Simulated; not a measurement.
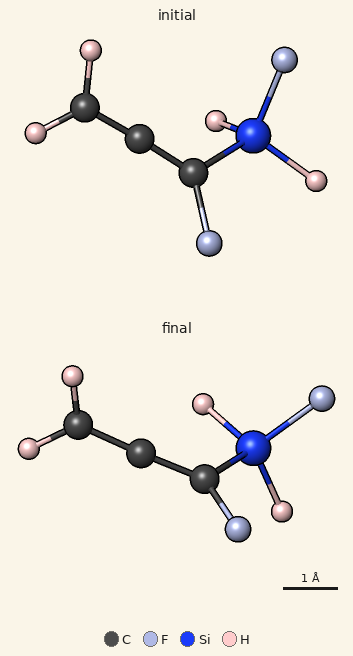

The structure of C3H4F2Si (coarse preliminary run) before (top) and after (bottom) a relaxation, at one scale.

A ball-and-stick model, seen at a tilt.

The start comes from a force field.

These are results of an electronic-structure code, RKS PBE-D4/def2-SVP, not measurements. (force threshold 0.03 eV/Å; at most 200 steps)

Question: What changed between the two?

Answer: The largest move after the best rigid fit is that of an F atom, 0.93 Å. Largest moves by element: F 0.93 Å, H 0.90 Å, C 0.37 Å, Si 0.03 Å. Among the contacts that change: C–Si 1.806 → 1.880 Å, C–F 1.438 → 1.365 Å, C–H 1.046 → 1.105 Å, C–C 1.286 → 1.325 Å. Bond angles that change, for instance: C–C–H 116.5° → 121.4°, H–C–H 120.6° → 117.0°, C–Si–H 112.8° → 109.4°. Among other motions, groups turn about C–Si by about 55°. Over 15 accepted moves (16 points after the start) the energy falls by 1.106 eV. The largest force component goes from 3 to 0.03 eV/Å. The line search rejected the trial step at point 14 of the run, counted from 0.

Run time: the run behind this (10 atoms in its input) took 19 s (wall time) on 4 threads of Arm Neoverse V1. The command was `dft run in.yaml --threads 4 --pin off --events-out ev --progress --plain --max-ram 10444MiB`. The host was shared with other jobs. The program was a development build.
